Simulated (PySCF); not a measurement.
# Mn···Cl-···H3N+: magnetic exchange

What do calculations give for the magnetic exchange of Mn···Cl-···H3N+?

Computed with PySCF 2.14.0 and routines of our own; the level stands in each step. Atoms count from 0.

## (1) The starting structure

6 atoms, charge 0, high-spin multiplicity 7; geometry from: GFN2-xTB fragments, placed rigidly.

The system (radical pair across a spacer): Mn···Cl-···H3N+. The radical centres are 5.80 Å apart, face to face; the spin sites are atom 0 (5 unpaired) and atoms 1, 2, 3, 4 (1 unpaired).

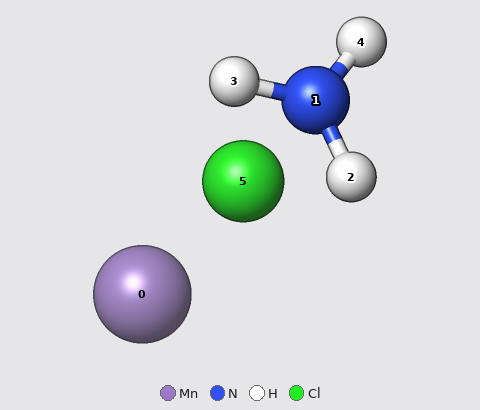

The starting geometry (manganese light purple, nitrogen blue, hydrogen white, chlorine green); sticks join atoms by distance alone.

## (2) Magnetic exchange: CASSCF and SC-NEVPT2/def2-TZVP (6,6)

Job settings and geometry (Å):

```
{"job": {"kind": "cas", "basis": "def2-TZVP", "active": "magnetic", "zfs": false}, "charge": 0, "high_spin_multiplicity": 7, "spin_sites": [[[0], 5], [[1, 2, 3, 4], 1]]}
Mn    -0.000000    -0.000000    -4.426300
N     -0.000000    -0.000000     1.369700
H     -0.881600    -0.528900     1.369700
H     -0.017200     1.027900     1.369700
H      0.898900    -0.499000     1.369700
Cl    -0.000000    -0.000000    -1.052300
```

Level: CASSCF and SC-NEVPT2/def2-TZVP spin states, gas phase.

Launch:

```console
$ OMP_NUM_THREADS=1 python exch_run.py task.json out
```

This one command runs all jobs of the session in turn.

The program printed:

```text
start orbitals: natural orbitals of the high-spin HF determinant (converged)
active space: 6 electrons in 6 orbitals, 23 closed; orbitals optimised for multiplicities 7 5
macro   0  E = -1665.3995845199  dE =  0.000e+00  |g| = 6.736e-02
macro   1  E = -1665.4006650687  dE = -1.081e-03  |g| = 2.776e-02
macro   2  E = -1665.4012135589  dE = -5.485e-04  |g| = 2.517e-02
macro   3  E = -1665.4015501918  dE = -3.366e-04  |g| = 2.290e-02
macro   4  E = -1665.4018182657  dE = -2.681e-04  |g| = 1.607e-02
macro   5  E = -1665.4018854409  dE = -6.718e-05  |g| = 8.176e-03
macro   6  E = -1665.4019057112  dE = -2.027e-05  |g| = 4.774e-03
macro   7  E = -1665.4019111139  dE = -5.403e-06  |g| = 3.200e-03
macro   8  E = -1665.4019130171  dE = -1.903e-06  |g| = 1.330e-03
macro   9  E = -1665.4019134271  dE = -4.100e-07  |g| = 5.782e-04
macro  10  E = -1665.4019135304  dE = -1.032e-07  |g| = 2.469e-04
macro  11  E = -1665.4019135593  dE = -2.893e-08  |g| = 1.445e-04
CASSCF converged, mean energy = -1665.4019135593
2S+1 = 7  root 0  E(CAS) = -1665.39446458  E(NEVPT2) = -1666.19758087  occupations 1.000 1.000 1.000 1.000 1.000 1.000
2S+1 = 5  root 0  E(CAS) = -1665.40936253  E(NEVPT2) = -1666.21901012  occupations 1.549 1.000 1.000 1.000 1.000 0.451
```

It took 18 s on 1 thread of Arm Neoverse N1, shared host; peak memory 0.29 GiB.

J and the spin gap of this run are not to be taken as properties: the high-spin state holds 5.00 and 0.18 unpaired electrons on sites meant for 5 and 1.

Mulliken spin populations of the high-spin state:

| atom | value (e) |
| --- | --- |
| Mn0 | 5.00 |
| N1 | 0.17 |
| H2 | 0.00 |
| H3 | 0.00 |
| H4 | 0.00 |
| Cl5 | 0.81 |

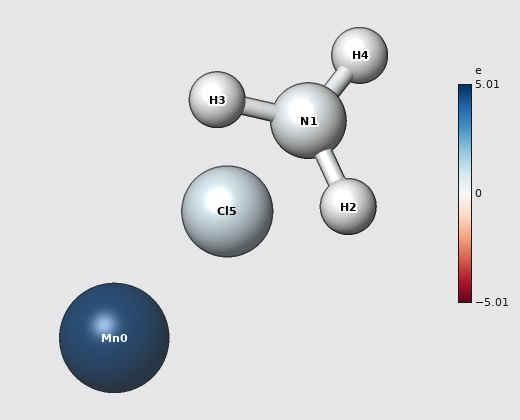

Mulliken spin populations of the high-spin state, as colours on the atoms.

Orbitals, density, ELF and potential are computed afterwards from the orbital file.

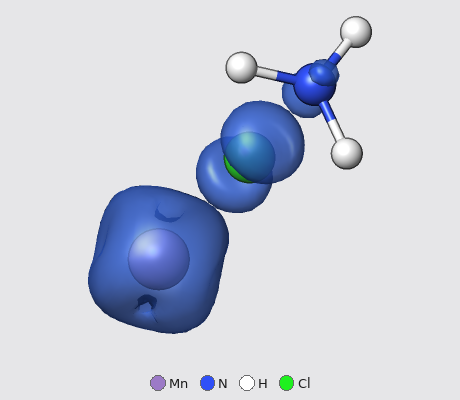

Spin density at ±0.2 e/Å³ (alpha excess blue, beta excess red).

## (3) Magnetic exchange: HF/def2-TZVP

Job settings and geometry (Å):

```
{"job": {"kind": "bs", "xc": "HF", "basis": "def2-TZVP", "rks": false}, "charge": 0, "high_spin_multiplicity": 7, "spin_sites": [[[0], 5], [[1, 2, 3, 4], 1]]}
Mn    -0.000000    -0.000000    -4.426300
N     -0.000000    -0.000000     1.369700
H     -0.881600    -0.528900     1.369700
H     -0.017200     1.027900     1.369700
H      0.898900    -0.499000     1.369700
Cl    -0.000000    -0.000000    -1.052300
```

Method: HF/def2-TZVP high-spin and broken-symmetry single points, gas phase.

The program printed:

```text
high-spin state, multiplicity 7
final grid: 52112 points
cycle   1  E = -1654.2799234502  dE =  9.154e+00  |g| = 3.521e+00  |ddm| = 1.415e+01
cycle   2  E = -1563.7344817453  dE =  9.055e+01  |g| = 1.289e+01  |ddm| = 1.609e+01
cycle   3  E = -1616.4566157325  dE = -5.272e+01  |g| = 9.589e+00  |ddm| = 4.562e+00
cycle   4  E = -1632.5576960317  dE = -1.610e+01  |g| = 8.055e+00  |ddm| = 1.566e+00
cycle   5  E = -1635.6889810829  dE = -3.131e+00  |g| = 7.375e+00  |ddm| = 8.031e-01
cycle   6  E = -1650.9114095826  dE = -1.522e+01  |g| = 6.049e+00  |ddm| = 2.980e+00
cycle   7  E = -1650.6799018187  dE =  2.315e-01  |g| = 5.668e+00  |ddm| = 8.439e-01
cycle   8  E = -1651.7984740520  dE = -1.119e+00  |g| = 5.507e+00  |ddm| = 3.982e-01
cycle   9  E = -1653.8791402970  dE = -2.081e+00  |g| = 4.976e+00  |ddm| = 7.841e-01
cycle  10  E = -1569.5701760686  dE =  8.431e+01  |g| = 7.005e+00  |ddm| = 9.190e+00
cycle  11  E = -1665.1304121777  dE = -9.556e+01  |g| = 6.846e-01  |ddm| = 8.979e+00
cycle  12  E = -1665.3483208675  dE = -2.179e-01  |g| = 3.628e-01  |ddm| = 1.019e+00
cycle  13  E = -1665.3899406480  dE = -4.162e-02  |g| = 1.470e-01  |ddm| = 2.654e-01
cycle  14  E = -1665.3979323877  dE = -7.992e-03  |g| = 8.006e-02  |ddm| = 1.169e-01
cycle  15  E = -1665.4028797287  dE = -4.947e-03  |g| = 2.501e-02  |ddm| = 9.142e-02
cycle  16  E = -1665.4037995502  dE = -9.198e-04  |g| = 1.935e-02  |ddm| = 4.450e-02
cycle  17  E = -1665.4045301927  dE = -7.306e-04  |g| = 1.529e-02  |ddm| = 2.721e-02
cycle  18  E = -1665.4059680850  dE = -1.438e-03  |g| = 1.122e-02  |ddm| = 6.882e-02
cycle  19  E = -1665.4067689877  dE = -8.009e-04  |g| = 8.545e-03  |ddm| = 5.281e-02
cycle  20  E = -1665.4075755821  dE = -8.066e-04  |g| = 3.865e-03  |ddm| = 8.698e-02
cycle  21  E = -1665.4077016319  dE = -1.260e-04  |g| = 1.487e-03  |ddm| = 3.706e-02
cycle  22  E = -1665.4077153302  dE = -1.370e-05  |g| = 1.376e-03  |ddm| = 7.904e-03
cycle  23  E = -1665.4077216021  dE = -6.272e-06  |g| = 1.428e-03  |ddm| = 3.090e-03
cycle  24  E = -1665.4076991914  dE =  2.241e-05  |g| = 1.141e-03  |ddm| = 9.952e-03
cycle  25  E = -1665.4076875471  dE =  1.164e-05  |g| = 5.588e-04  |ddm| = 1.222e-02
cycle  26  E = -1665.4076854693  dE =  2.078e-06  |g| = 2.031e-04  |ddm| = 6.014e-03
cycle  27  E = -1665.4076854977  dE = -2.848e-08  |g| = 1.495e-04  |ddm| = 8.707e-04
cycle  28  E = -1665.4076855332  dE = -3.543e-08  |g| = 1.074e-04  |ddm| = 1.896e-04
cycle  29  E = -1665.4076855776  dE = -4.443e-08  |g| = 9.786e-05  |ddm| = 2.408e-04
cycle  30  E = -1665.4076856239  dE = -4.631e-08  |g| = 9.545e-05  |ddm| = 2.079e-04
cycle  31  E = -1665.4076856695  dE = -4.557e-08  |g| = 9.483e-05  |ddm| = 2.087e-04
cycle  32  E = -1665.4076856990  dE = -2.955e-08  |g| = 9.489e-05  |ddm| = 1.302e-04
cycle  33  E = -1665.4076856722  dE =  2.687e-08  |g| = 9.469e-05  |ddm| = 1.224e-04
cycle  34  E = -1665.4076855669  dE =  1.053e-07  |g| = 9.425e-05  |ddm| = 4.884e-04
cycle  35  E = -1665.4076855522  dE =  1.471e-08  |g| = 9.430e-05  |ddm| = 1.027e-04
SCF not converged, last energy = -1665.4076855522
restart with level shift 0.3
final grid: 52112 points
cycle   1  E = -1665.4076855688  dE = -1.663e-08  |g| = 9.186e-05  |ddm| = 7.338e-05
cycle   2  E = -1665.4076855855  dE = -1.665e-08  |g| = 9.135e-05  |ddm| = 7.348e-05
cycle   3  E = -1665.4076856729  dE = -8.740e-08  |g| = 8.934e-05  |ddm| = 3.872e-04
cycle   4  E = -1665.4076856519  dE =  2.095e-08  |g| = 9.503e-05  |ddm| = 1.023e-04
cycle   5  E = -1665.4076856329  dE =  1.898e-08  |g| = 9.604e-05  |ddm| = 8.410e-05
cycle   6  E = -1665.4076855891  dE =  4.381e-08  |g| = 1.004e-04  |ddm| = 1.933e-04
cycle   7  E = -1665.4076855529  dE =  3.619e-08  |g| = 9.857e-05  |ddm| = 1.661e-04
cycle   8  E = -1665.4076855198  dE =  3.314e-08  |g| = 9.730e-05  |ddm| = 1.628e-04
cycle   9  E = -1665.4076855055  dE =  1.427e-08  |g| = 9.322e-05  |ddm| = 1.166e-04
cycle  10  E = -1665.4076855068  dE = -1.294e-09  |g| = 8.997e-05  |ddm| = 5.169e-05
level shift removed, Fock matrix diagonalised once more
converged SCF energy = -1665.4076855068

broken-symmetry state, M_S = 2, start: spins of the second site flipped
final grid: 52112 points
cycle   1  E = -1665.4107295559  dE = -1.750e-02  |g| = 4.583e-02  |ddm| = 1.797e-01
cycle   2  E = -1665.4140653999  dE = -3.336e-03  |g| = 2.189e-02  |ddm| = 9.715e-02
cycle   3  E = -1665.4154266005  dE = -1.361e-03  |g| = 1.283e-02  |ddm| = 8.278e-02
cycle   4  E = -1665.4157282252  dE = -3.016e-04  |g| = 7.873e-03  |ddm| = 3.003e-02
cycle   5  E = -1665.4160145778  dE = -2.864e-04  |g| = 4.441e-03  |ddm| = 4.210e-02
cycle   6  E = -1665.4161341368  dE = -1.196e-04  |g| = 3.005e-03  |ddm| = 2.892e-02
cycle   7  E = -1665.4161821628  dE = -4.803e-05  |g| = 2.092e-03  |ddm| = 1.701e-02
cycle   8  E = -1665.4162156517  dE = -3.349e-05  |g| = 1.605e-03  |ddm| = 1.433e-02
cycle   9  E = -1665.4162367223  dE = -2.107e-05  |g| = 1.090e-03  |ddm| = 1.269e-02
cycle  10  E = -1665.4162443443  dE = -7.622e-06  |g| = 1.150e-03  |ddm| = 3.751e-03
cycle  11  E = -1665.4162364110  dE =  7.933e-06  |g| = 1.029e-03  |ddm| = 4.113e-03
cycle  12  E = -1665.4162201491  dE =  1.626e-05  |g| = 4.831e-04  |ddm| = 1.498e-02
cycle  13  E = -1665.4162181593  dE =  1.990e-06  |g| = 2.383e-04  |ddm| = 5.929e-03
cycle  14  E = -1665.4162181514  dE =  7.928e-09  |g| = 1.783e-04  |ddm| = 1.590e-03
cycle  15  E = -1665.4162182580  dE = -1.066e-07  |g| = 1.341e-04  |ddm| = 7.222e-04
cycle  16  E = -1665.4162183428  dE = -8.475e-08  |g| = 1.192e-04  |ddm| = 4.285e-04
cycle  17  E = -1665.4162183883  dE = -4.553e-08  |g| = 1.158e-04  |ddm| = 2.011e-04
cycle  18  E = -1665.4162184517  dE = -6.337e-08  |g| = 1.148e-04  |ddm| = 2.461e-04
cycle  19  E = -1665.4162185559  dE = -1.042e-07  |g| = 1.133e-04  |ddm| = 4.095e-04
cycle  20  E = -1665.4162186879  dE = -1.320e-07  |g| = 1.123e-04  |ddm| = 5.022e-04
cycle  21  E = -1665.4162190191  dE = -3.312e-07  |g| = 1.102e-04  |ddm| = 1.260e-03
cycle  22  E = -1665.4162198205  dE = -8.014e-07  |g| = 1.050e-04  |ddm| = 3.181e-03
cycle  23  E = -1665.4162215367  dE = -1.716e-06  |g| = 9.721e-05  |ddm| = 7.785e-03
cycle  24  E = -1665.4162216895  dE = -1.529e-07  |g| = 9.254e-05  |ddm| = 7.701e-04
cycle  25  E = -1665.4162226770  dE = -9.875e-07  |g| = 9.628e-05  |ddm| = 5.595e-03
cycle  26  E = -1665.4162228638  dE = -1.868e-07  |g| = 8.922e-05  |ddm| = 1.095e-03
cycle  27  E = -1665.4162228683  dE = -4.523e-09  |g| = 8.932e-05  |ddm| = 4.400e-05
converged SCF energy = -1665.4162228683

<S^2> high spin = 12.0356, broken symmetry = 6.8831
E(HS) - E(BS) = 1873.73 cm-1
J_noodleman = -374.75 cm-1
J_unprojected = -312.29 cm-1
J_yamaguchi = -363.66 cm-1
```

Wall time 7 s (1 thread of Arm Neoverse N1, shared host); peak memory 0.29 GiB.

J and the spin gap of this run are not to be taken as properties: the high-spin state holds 5.01 and 0.29 unpaired electrons on sites meant for 5 and 1.

## (4) Magnetic exchange: CAM-B3LYP/def2-TZVP

Job settings and geometry (Å):

```
{"job": {"kind": "bs", "xc": "CAM-B3LYP", "grid": 1, "basis": "def2-TZVP", "rks": false}, "charge": 0, "high_spin_multiplicity": 7, "spin_sites": [[[0], 5], [[1, 2, 3, 4], 1]]}
Mn    -0.000000    -0.000000    -4.426300
N     -0.000000    -0.000000     1.369700
H     -0.881600    -0.528900     1.369700
H     -0.017200     1.027900     1.369700
H      0.898900    -0.499000     1.369700
Cl    -0.000000    -0.000000    -1.052300
```

With the program's defaults for keys left out, this is: CAM-B3LYP/def2-TZVP high-spin and broken-symmetry single points, gas phase.

The program printed:

```text
high-spin state, multiplicity 7
final grid: 26304 points
cycle   1  E = -1667.7157836153  dE = -2.825e-02  |g| = 1.105e-01  |ddm| = 2.905e-01
cycle   2  E = -1667.7155854209  dE =  1.982e-04  |g| = 1.604e-01  |ddm| = 2.098e-01
cycle   3  E = -1667.7266156867  dE = -1.103e-02  |g| = 8.375e-02  |ddm| = 1.979e-01
cycle   4  E = -1667.7308098808  dE = -4.194e-03  |g| = 9.992e-02  |ddm| = 1.058e-01
cycle   5  E = -1667.7269368166  dE =  3.873e-03  |g| = 9.751e-02  |ddm| = 7.824e-02
cycle   6  E = -1667.7257793426  dE =  1.157e-03  |g| = 9.398e-02  |ddm| = 2.775e-02
cycle   7  E = -1667.7220851047  dE =  3.694e-03  |g| = 6.913e-02  |ddm| = 1.176e-01
cycle   8  E = -1667.7212410376  dE =  8.441e-04  |g| = 4.324e-02  |ddm| = 1.055e-01
cycle   9  E = -1667.7233522964  dE = -2.111e-03  |g| = 4.975e-02  |ddm| = 1.321e-01
cycle  10  E = -1667.7262452235  dE = -2.893e-03  |g| = 7.042e-02  |ddm| = 1.870e-01
[... 15 cycles left out ...]
cycle  26  E = -1667.7327617358  dE = -1.192e-04  |g| = 2.342e-02  |ddm| = 4.397e-02
cycle  27  E = -1667.7322103404  dE =  5.514e-04  |g| = 2.467e-02  |ddm| = 3.438e-02
cycle  28  E = -1667.7325212291  dE = -3.109e-04  |g| = 2.904e-02  |ddm| = 2.142e-02
cycle  29  E = -1667.7315970665  dE =  9.242e-04  |g| = 3.624e-02  |ddm| = 8.104e-02
cycle  30  E = -1667.7310082174  dE =  5.888e-04  |g| = 2.334e-02  |ddm| = 6.223e-02
cycle  31  E = -1667.7334089713  dE = -2.401e-03  |g| = 3.092e-02  |ddm| = 1.279e-01
cycle  32  E = -1667.7337835880  dE = -3.746e-04  |g| = 3.052e-02  |ddm| = 1.694e-02
cycle  33  E = -1667.7330372726  dE =  7.463e-04  |g| = 4.095e-02  |ddm| = 4.111e-02
cycle  34  E = -1667.7330132006  dE =  2.407e-05  |g| = 4.079e-02  |ddm| = 4.252e-02
cycle  35  E = -1667.7328435169  dE =  1.697e-04  |g| = 3.986e-02  |ddm| = 1.581e-02
SCF not converged, last energy = -1667.7328435169
restart with level shift 0.3
final grid: 26304 points
cycle   1  E = -1667.7145153977  dE = -2.698e-02  |g| = 6.495e-02  |ddm| = 1.856e-01
cycle   2  E = -1667.7168095299  dE = -2.294e-03  |g| = 4.109e-02  |ddm| = 1.022e-01
cycle   3  E = -1667.7177155597  dE = -9.060e-04  |g| = 1.792e-02  |ddm| = 5.543e-02
cycle   4  E = -1667.7180498251  dE = -3.343e-04  |g| = 9.712e-03  |ddm| = 4.739e-02
cycle   5  E = -1667.7182083810  dE = -1.586e-04  |g| = 5.133e-03  |ddm| = 3.007e-02
cycle   6  E = -1667.7183078719  dE = -9.949e-05  |g| = 4.031e-03  |ddm| = 2.248e-02
cycle   7  E = -1667.7183901408  dE = -8.227e-05  |g| = 4.077e-03  |ddm| = 1.412e-02
cycle   8  E = -1667.7184465800  dE = -5.644e-05  |g| = 4.665e-03  |ddm| = 7.761e-03
cycle   9  E = -1667.7184911046  dE = -4.452e-05  |g| = 5.380e-03  |ddm| = 5.001e-03
cycle  10  E = -1667.7185373081  dE = -4.620e-05  |g| = 5.817e-03  |ddm| = 4.444e-03
...
cycle  60  E = -1667.7191700895  dE = -2.111e-05  |g| = 1.336e-02  |ddm| = 3.383e-02
cycle  61  E = -1667.7191948407  dE = -2.475e-05  |g| = 1.271e-02  |ddm| = 1.146e-02
cycle  62  E = -1667.7196010557  dE = -4.062e-04  |g| = 1.325e-02  |ddm| = 4.062e-02
cycle  63  E = -1667.7199353109  dE = -3.343e-04  |g| = 1.297e-02  |ddm| = 3.110e-02
cycle  64  E = -1667.7201773203  dE = -2.420e-04  |g| = 1.374e-02  |ddm| = 3.838e-02
cycle  65  E = -1667.7205949967  dE = -4.177e-04  |g| = 1.433e-02  |ddm| = 1.981e-02
cycle  66  E = -1667.7199447344  dE =  6.503e-04  |g| = 2.424e-02  |ddm| = 3.932e-02
cycle  67  E = -1667.7195463943  dE =  3.983e-04  |g| = 3.078e-02  |ddm| = 1.842e-02
cycle  68  E = -1667.7194511351  dE =  9.526e-05  |g| = 3.052e-02  |ddm| = 1.967e-02
cycle  69  E = -1667.7194872744  dE = -3.614e-05  |g| = 3.022e-02  |ddm| = 1.360e-02
cycle  70  E = -1667.7198628290  dE = -3.756e-04  |g| = 2.409e-02  |ddm| = 1.976e-02
SCF not converged, last energy = -1667.7198628290

broken-symmetry state, M_S = 2, start: spins of the second site flipped
final grid: 26304 points
cycle   1  E = -1667.7267829330  dE = -1.461e-02  |g| = 4.910e-02  |ddm| = 2.641e-01
cycle   2  E = -1667.7307149722  dE = -3.932e-03  |g| = 8.138e-02  |ddm| = 1.953e-01
cycle   3  E = -1667.7330453754  dE = -2.330e-03  |g| = 1.613e-02  |ddm| = 4.770e-02
cycle   4  E = -1667.7344987424  dE = -1.453e-03  |g| = 9.633e-03  |ddm| = 9.019e-02
cycle   5  E = -1667.7351877703  dE = -6.890e-04  |g| = 8.182e-03  |ddm| = 7.607e-02
cycle   6  E = -1667.7354424618  dE = -2.547e-04  |g| = 2.853e-03  |ddm| = 4.984e-02
cycle   7  E = -1667.7354803893  dE = -3.793e-05  |g| = 2.513e-03  |ddm| = 1.129e-02
cycle   8  E = -1667.7355316787  dE = -5.129e-05  |g| = 2.361e-03  |ddm| = 1.435e-02
cycle   9  E = -1667.7354842379  dE =  4.744e-05  |g| = 1.984e-03  |ddm| = 1.304e-02
cycle  10  E = -1667.7354520396  dE =  3.220e-05  |g| = 7.658e-04  |ddm| = 2.169e-02
[... 15 cycles left out ...]
cycle  26  E = -1667.7354730460  dE = -1.076e-07  |g| = 1.074e-04  |ddm| = 5.122e-04
cycle  27  E = -1667.7354734164  dE = -3.704e-07  |g| = 1.054e-04  |ddm| = 1.692e-03
cycle  28  E = -1667.7354745214  dE = -1.105e-06  |g| = 9.653e-05  |ddm| = 4.618e-03
cycle  29  E = -1667.7354766469  dE = -2.125e-06  |g| = 9.780e-05  |ddm| = 1.082e-02
cycle  30  E = -1667.7354772505  dE = -6.037e-07  |g| = 7.532e-05  |ddm| = 3.664e-03
cycle  31  E = -1667.7354783415  dE = -1.091e-06  |g| = 8.179e-05  |ddm| = 8.432e-03
cycle  32  E = -1667.7354784726  dE = -1.311e-07  |g| = 5.943e-05  |ddm| = 1.173e-03
cycle  33  E = -1667.7354789452  dE = -4.725e-07  |g| = 1.052e-04  |ddm| = 5.524e-03
cycle  34  E = -1667.7354789706  dE = -2.546e-08  |g| = 1.334e-04  |ddm| = 1.102e-03
cycle  35  E = -1667.7354789376  dE =  3.303e-08  |g| = 1.147e-04  |ddm| = 6.917e-04
SCF not converged, last energy = -1667.7354789376
restart with level shift 0.3
final grid: 26304 points
cycle   1  E = -1667.7195020795  dE = -7.330e-03  |g| = 4.360e-02  |ddm| = 9.344e-02
cycle   2  E = -1667.7229600575  dE = -3.458e-03  |g| = 3.696e-02  |ddm| = 7.227e-02
cycle   3  E = -1667.7253105752  dE = -2.351e-03  |g| = 2.236e-02  |ddm| = 5.635e-02
cycle   4  E = -1667.7276254094  dE = -2.315e-03  |g| = 1.891e-02  |ddm| = 6.600e-02
cycle   5  E = -1667.7294522869  dE = -1.827e-03  |g| = 1.724e-02  |ddm| = 5.968e-02
cycle   6  E = -1667.7313561995  dE = -1.904e-03  |g| = 1.470e-02  |ddm| = 7.193e-02
cycle   7  E = -1667.7327826687  dE = -1.426e-03  |g| = 1.285e-02  |ddm| = 6.474e-02
cycle   8  E = -1667.7338483700  dE = -1.066e-03  |g| = 1.282e-02  |ddm| = 6.205e-02
cycle   9  E = -1667.7344850196  dE = -6.366e-04  |g| = 9.611e-03  |ddm| = 4.373e-02
cycle  10  E = -1667.7349240914  dE = -4.391e-04  |g| = 1.106e-02  |ddm| = 4.370e-02
...
cycle  60  E = -1667.7354696462  dE = -1.007e-06  |g| = 4.464e-04  |ddm| = 2.651e-03
cycle  61  E = -1667.7354709486  dE = -1.302e-06  |g| = 5.780e-04  |ddm| = 3.534e-03
cycle  62  E = -1667.7354714014  dE = -4.527e-07  |g| = 3.288e-04  |ddm| = 7.992e-04
cycle  63  E = -1667.7354718990  dE = -4.976e-07  |g| = 3.225e-04  |ddm| = 9.112e-04
cycle  64  E = -1667.7354710830  dE =  8.161e-07  |g| = 5.173e-04  |ddm| = 2.359e-03
cycle  65  E = -1667.7354696516  dE =  1.431e-06  |g| = 6.507e-04  |ddm| = 3.045e-03
cycle  66  E = -1667.7354686305  dE =  1.021e-06  |g| = 5.435e-04  |ddm| = 2.074e-03
cycle  67  E = -1667.7354690003  dE = -3.698e-07  |g| = 3.630e-04  |ddm| = 1.013e-03
cycle  68  E = -1667.7354693224  dE = -3.221e-07  |g| = 3.392e-04  |ddm| = 4.923e-04
cycle  69  E = -1667.7354704277  dE = -1.105e-06  |g| = 4.801e-04  |ddm| = 2.689e-03
cycle  70  E = -1667.7354713526  dE = -9.249e-07  |g| = 4.850e-04  |ddm| = 2.423e-03
SCF not converged, last energy = -1667.7354713526

<S^2> high spin = 12.0144, broken symmetry = 6.6115
E(HS) - E(BS) = 3425.67 cm-1
J_noodleman = -685.13 cm-1
J_unprojected = -570.95 cm-1
J_yamaguchi = -634.05 cm-1
```

It took 2.3 min on 1 thread of Arm Neoverse N1, shared host; peak memory 0.4 GiB.

Diagnosis: the SCF of the high-spin and the broken-symmetry state did not converge, so J is no result here.

(Continued in part 2 of 2.)
